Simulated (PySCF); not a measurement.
**C4H3NO2S: NMR shifts at several levels of theory**

How much do the NMR shifts of C4H3NO2S (`O=[N+]([O-])c1cccs1`) depend on the level of theory, and what does each level cost?

Programs: PySCF 2.14.0, with density-fitted response routines of our own. Each step states its level of theory. These are calculated values for one molecule in the gas phase, unless marked as measured. Atoms are numbered from 0 throughout.

## 1. The starting structure

11 atoms, charge 0, multiplicity 1; geometry from: GFN2-xTB. The atoms were then displaced at random by about 0.01 Å, so the start is not that level's minimum.

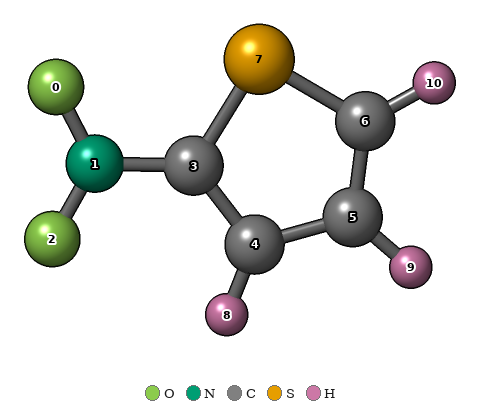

As it starts; oxygen green, nitrogen teal, carbon grey, sulfur amber, hydrogen pink, atoms numbered.

## 2. Relaxing the molecule at PBE0-D3(BJ)/def2-SVP

What the job is given:

```
{"job": {"xc": "PBE0", "basis": "def2-SVP", "d3": "d3bj", "grid": 1, "shake": 0.01, "kind": "geom"}, "charge": 0, "multiplicity": 1}
O      2.586830     1.385960    -0.048970
N      2.075540     0.295180    -0.138330
O      2.682430    -0.733300    -0.307630
C      0.714260     0.207830    -0.038020
C     -0.101860    -0.928940    -0.106410
C     -1.462210    -0.606890     0.044800
C     -1.664760     0.725980     0.212190
S     -0.221860     1.656890     0.193240
H      0.303770    -1.902290    -0.217190
H     -2.247900    -1.345670     0.039940
H     -2.626130     1.219420     0.350720
```

Started as:

```console
OMP_NUM_THREADS=1 python probes_run.py task.json out
```

This one command runs all jobs of the session in turn.

The program printed:

```text
step   0  E = -756.59107779  max force = 0.070704
step   1  E = -756.59344768  max force = 0.019801
step   2  E = -756.59417388  max force = 0.010323
step   3  E = -756.59532682  max force = 0.017292
step   4  E = -756.59527124  max force = 0.012343
step   5  E = -756.59631607  max force = 0.006040
step   6  E = -756.59611156  max force = 0.008516
step   7  E = -756.59649546  max force = 0.001710
step   8  E = -756.59651292  max force = 0.001934
step   9  E = -756.59657050  max force = 0.000623
step  10  E = -756.59657230  max force = 0.001067
step  11  E = -756.59657893  max force = 0.000337
optimisation converged
```

It took 83 s on 1 thread of Arm Neoverse V1, shared host; peak memory 0.51 GiB.

The steps of the relaxation: (the energy doesn't fall at every step)

```tsv
step	energy from step 0 (eV)	largest force component (eV/Å)
0	0.0000	3.6357
1	-0.0645	1.0182
2	-0.0842	0.5308
3	-0.1156	0.8892
4	-0.1141	0.6347
5	-0.1425	0.3106
6	-0.1370	0.4379
7	-0.1474	0.0879
8	-0.1479	0.0995
9	-0.1495	0.0320
10	-0.1495	0.0549
11	-0.1497	0.0173
```

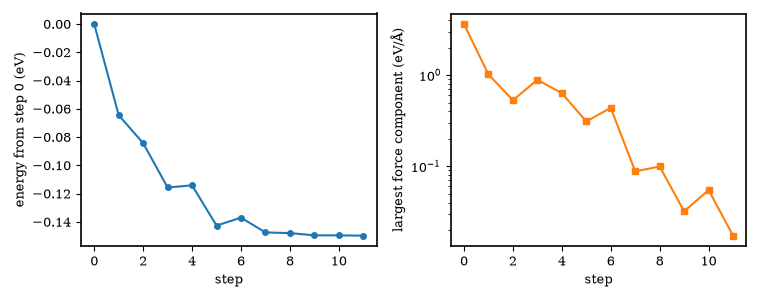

Energy and largest force along the relaxation.

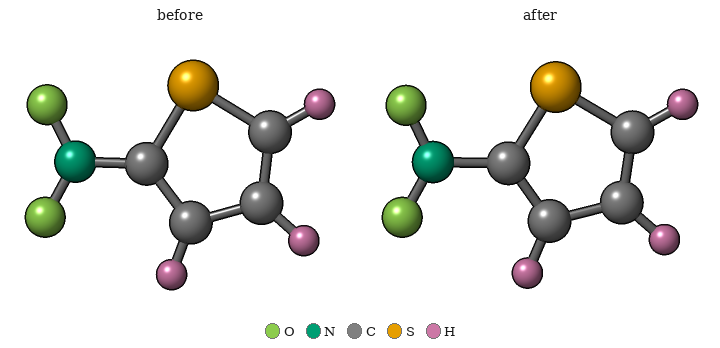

The geometry before (left) and after (right).

Distances of close pairs at the start and the end, largest changes first:

```tsv
bond	before (Å)	after (Å)	change (Å)
N1–C3	1.368	1.436	+0.068
C3–C4	1.401	1.372	-0.029
C4–H8	1.060	1.089	+0.029
C3–S7	1.741	1.720	-0.021
C5–C6	1.359	1.376	+0.017
C5–H9	1.078	1.090	+0.012
C4–C5	1.406	1.416	+0.010
O0–N1	1.208	1.215	+0.007
```

The end geometry stands in the next job.

```tsv
at the end point	value
point group (found at 0.08 Å tolerance)	Cs
rotational constants (GHz, main isotopes)	3.834, 1.528, 1.093
dipole moment (D)	4.69
```

## 3. NMR shieldings: PBE0/def2-SVP

What the job is given:

```
{"job": {"kind": "nmr", "xc": "PBE0", "basis": "def2-SVP", "pop": true}, "charge": 0, "multiplicity": 1}
O      2.430500     1.472700    -0.798050
N      2.008951     0.348766    -0.613439
O      2.636455    -0.678257    -0.746519
C      0.637608     0.233759    -0.202979
C     -0.035664    -0.927925     0.078101
C     -1.375120    -0.658876     0.449459
C     -1.662094     0.686563     0.431699
S     -0.322376     1.649391    -0.025158
H      0.435922    -1.907731     0.013260
H     -2.102885    -1.424631     0.718947
H     -2.611415     1.165703     0.670347
```

Method: GIAO PBE0/def2-SVP NMR shielding, non-relativistic, gas phase.

The program printed:

```text
coarse grid: 11064 points
cycle   1  E = -756.2334940174  dE =  1.920e+00  |g| = 1.170e+00  |ddm| = 4.228e+00
cycle   2  E = -755.6523281342  dE =  5.812e-01  |g| = 2.168e+00  |ddm| = 2.610e+00
cycle   3  E = -756.4841059809  dE = -8.318e-01  |g| = 1.581e-01  |ddm| = 1.810e+00
cycle   4  E = -756.4841920854  dE = -8.610e-05  |g| = 1.606e-01  |ddm| = 3.173e-01
cycle   5  E = -756.4899946817  dE = -5.803e-03  |g| = 5.061e-02  |ddm| = 1.708e-01
cycle   6  E = -756.4904821253  dE = -4.874e-04  |g| = 1.461e-02  |ddm| = 5.095e-02
cycle   7  E = -756.4905262449  dE = -4.412e-05  |g| = 3.989e-03  |ddm| = 1.567e-02
cycle   8  E = -756.4905301330  dE = -3.888e-06  |g| = 1.085e-03  |ddm| = 4.677e-03
final grid: 106104 points
cycle   9  E = -756.5860506129  dE =  9.299e-07  |g| = 1.406e-02  |ddm| = 3.303e-02
cycle  10  E = -756.5859636788  dE =  8.693e-05  |g| = 2.448e-02  |ddm| = 3.545e-02
cycle  11  E = -756.5860934054  dE = -1.297e-04  |g| = 1.226e-03  |ddm| = 2.362e-02
cycle  12  E = -756.5860936406  dE = -2.352e-07  |g| = 7.147e-04  |ddm| = 1.610e-03
cycle  13  E = -756.5860937398  dE = -9.914e-08  |g| = 2.038e-04  |ddm| = 6.822e-04
cycle  14  E = -756.5860937474  dE = -7.637e-09  |g| = 6.333e-05  |ddm| = 2.140e-04
cycle  15  E = -756.5860937483  dE = -9.072e-10  |g| = 2.572e-05  |ddm| = 8.247e-05
converged SCF energy = -756.5860937483

GIAO shielding tensors (ppm)
atom      isotropic    diamagn.    paramagn.     s11        s22        s33       span
  0 O     -246.789     388.021    -634.810   -563.916   -356.549    180.099    744.016
  1 N      -93.650     323.121    -416.770   -232.207   -122.092     73.349    305.556
  2 O     -233.297     387.815    -621.112   -560.663   -357.646    218.416    779.079
  3 C       36.596     260.179    -223.583     -9.276     45.975     73.088     82.364
  4 C       68.544     251.173    -182.629      0.358     36.161    169.112    168.754
  5 C       70.368     250.609    -180.241     -2.763     51.314    162.554    165.317
  6 C       59.907     256.502    -196.595    -28.815     53.334    155.203    184.018
  7 S      351.112    1056.164    -705.052    232.071    325.216    496.049    263.978
  8 H       23.613      31.019      -7.405     20.794     23.995     26.051      5.257
  9 H       24.512      29.503      -4.991     21.360     24.657     27.520      6.160
 10 H       24.311      29.733      -5.421     21.458     24.498     26.978      5.520
```

Wall time 12 s (1 thread of Arm Neoverse V1, shared host); peak memory 0.67 GiB.

Shifts follow as δ = σ(reference) − σ, with reference shieldings (ppm) from runs at the same level and on the same kind of geometry: 1H TMS 31.34, 13C TMS 193.7, 15N NH3 269.8, 17O H2O 343.0, 33S CS2 568. The references are single molecules in the gas phase, so shifts against H2O, NH3, PH3, H3PO4 or CFCl3 are not on the usual liquid scales and can be off by tens of ppm. Atoms listed in one row are averaged.

```tsv
atoms	environment	σ (ppm)	δ (ppm)
C3	aromatic carbon bearing nitrogen	36.6	157.1
C6	aromatic CH next to the ring sulfur	59.9	133.8
C4	aromatic CH	68.5	125.2
C5	aromatic CH	70.4	123.4
H8	hydrogen on an aromatic CH	23.61	7.73
H10	hydrogen on an aromatic CH next to the ring sulfur	24.31	7.03
H9	hydrogen on an aromatic CH	24.51	6.83
O0, O2	oxygen bonded to N	-240.0	583.1
N1	nitro nitrogen	-93.6	363.5
S7	aromatic ring sulfur	351	216
```

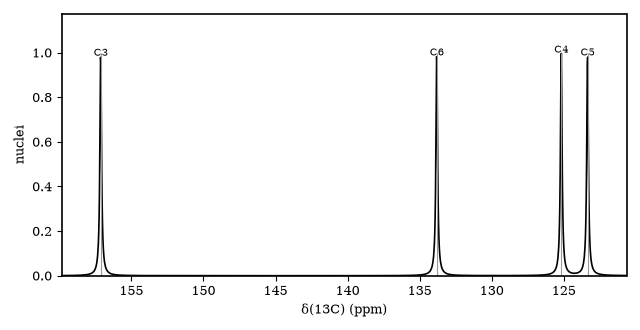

13C lines at the computed shifts, without couplings. Lines are broadened to a width of 0.14 ppm (Lorentzian).

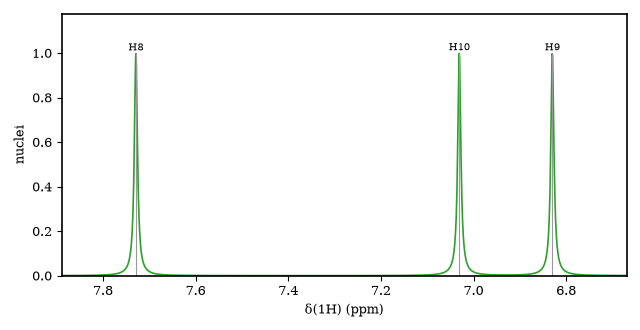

1H lines at the computed shifts, without couplings. Lines are broadened to a width of 0.01 ppm (Lorentzian).

The run also stored atomic charges by several schemes (e):

```tsv
atoms	Mulliken	IAO	Hirshfeld	ESP fit
O0, O2	-0.26	-0.38	-0.20	-0.42
N1	0.25	0.58	0.25	0.79
C3	-0.04	-0.14	-0.02	-0.15
C4	0.04	-0.14	-0.05	-0.04
C5	-0.01	-0.17	-0.06	-0.25
C6	-0.10	-0.29	-0.06	-0.17
S7	0.19	0.41	0.15	0.11
```

Hirshfeld charges:

```tsv
atom	value (e)
O0	-0.21
N1	0.25
O2	-0.20
C3	-0.02
C4	-0.05
C5	-0.06
C6	-0.06
S7	0.15
H8	0.07
H9	0.06
H10	0.07
```

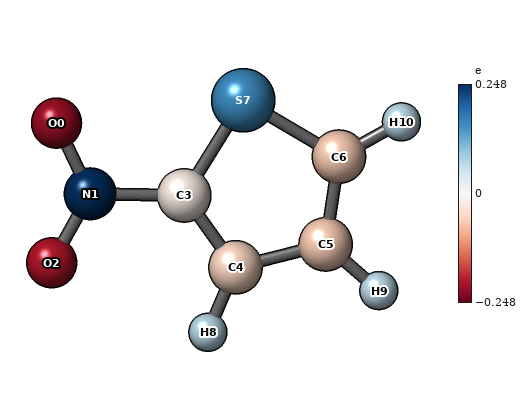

Hirshfeld charges, as colours on the atoms.

Mayer bond orders: O0–N1 1.51, N1–O2 1.53, N1–C3 0.91, C3–C4 1.49, C4–C5 1.27, C5–C6 1.53, C6–S7 1.20, S7–C3 1.16.

Ring of atoms C3, C4, C5, C6, S7: NICS(0) -13.1, NICS(1) -11.1, NICS(1)zz -24.3 ppm (means of both faces).

## 4. NMR shieldings: PBE0/def2-TZVP

Settings changed since step 3:

```diff
@@ -1,2 +1,2 @@
-{"job": {"kind": "nmr", "xc": "PBE0", "basis": "def2-SVP", "pop": true}, "charge": 0, "multiplicity": 1}
+{"job": {"kind": "nmr", "xc": "PBE0", "basis": "def2-TZVP", "pop": true}, "charge": 0, "multiplicity": 1}
 O      2.430500     1.472700    -0.798050
```

Level: GIAO PBE0/def2-TZVP NMR shielding, non-relativistic, gas phase.

The program printed:

```text
coarse grid: 11064 points
cycle   1  E = -756.8994294170  dE =  1.955e+00  |g| = 1.168e+00  |ddm| = 3.218e+00
cycle   2  E = -756.3074374865  dE =  5.920e-01  |g| = 2.241e+00  |ddm| = 1.753e+00
cycle   3  E = -757.1357072462  dE = -8.283e-01  |g| = 1.633e-01  |ddm| = 1.177e+00
cycle   4  E = -757.1354343234  dE =  2.729e-04  |g| = 1.691e-01  |ddm| = 2.349e-01
cycle   5  E = -757.1417718882  dE = -6.338e-03  |g| = 4.834e-02  |ddm| = 1.185e-01
cycle   6  E = -757.1421801194  dE = -4.082e-04  |g| = 1.575e-02  |ddm| = 3.710e-02
cycle   7  E = -757.1422259853  dE = -4.587e-05  |g| = 4.693e-03  |ddm| = 1.264e-02
cycle   8  E = -757.1422311741  dE = -5.189e-06  |g| = 1.385e-03  |ddm| = 3.791e-03
final grid: 106104 points
cycle   9  E = -757.1339996850  dE = -2.514e-05  |g| = 1.549e-02  |ddm| = 6.366e-02
cycle  10  E = -757.1338954780  dE =  1.042e-04  |g| = 2.699e-02  |ddm| = 2.563e-02
cycle  11  E = -757.1340456303  dE = -1.502e-04  |g| = 1.525e-03  |ddm| = 1.764e-02
cycle  12  E = -757.1340459260  dE = -2.957e-07  |g| = 9.504e-04  |ddm| = 1.539e-03
cycle  13  E = -757.1340460980  dE = -1.720e-07  |g| = 2.995e-04  |ddm| = 6.971e-04
cycle  14  E = -757.1340461126  dE = -1.460e-08  |g| = 9.938e-05  |ddm| = 2.233e-04
cycle  15  E = -757.1340461146  dE = -2.015e-09  |g| = 3.329e-05  |ddm| = 7.634e-05
cycle  16  E = -757.1340461149  dE = -2.633e-10  |g| = 9.833e-06  |ddm| = 3.099e-05
converged SCF energy = -757.1340461149

GIAO shielding tensors (ppm)
atom      isotropic    diamagn.    paramagn.     s11        s22        s33       span
  0 O     -273.092     397.245    -670.337   -574.009   -384.238    138.971    712.979
  1 N     -120.404     301.898    -422.301   -263.475   -153.735     55.999    319.474
  2 O     -262.831     398.525    -661.356   -580.265   -388.479    180.252    760.517
  3 C       23.712     254.107    -230.394    -26.637     32.289     65.485     92.122
  4 C       53.323     258.698    -205.375    -19.317     19.334    159.954    179.271
  5 C       55.996     255.548    -199.552    -24.490     39.510    152.969    177.459
  6 C       46.816     256.818    -210.002    -49.750     44.340    145.856    195.606
  7 S      239.643    1054.692    -815.050    102.303    215.899    400.726    298.422
  8 H       23.417      31.020      -7.604     21.160     23.665     25.424      4.264
  9 H       24.371      29.454      -5.083     21.571     24.398     27.146      5.575
 10 H       23.977      28.834      -4.857     21.418     24.122     26.392      4.974
```

It took 38 s on 1 thread of Arm Neoverse V1, shared host; peak memory 1.4 GiB.

Key values: δ C3 162.9, C6 139.8, C4 133.3, C5 130.7, H8 8.06, H10 7.50 ppm.

(Part 1 of 2 ends here.)
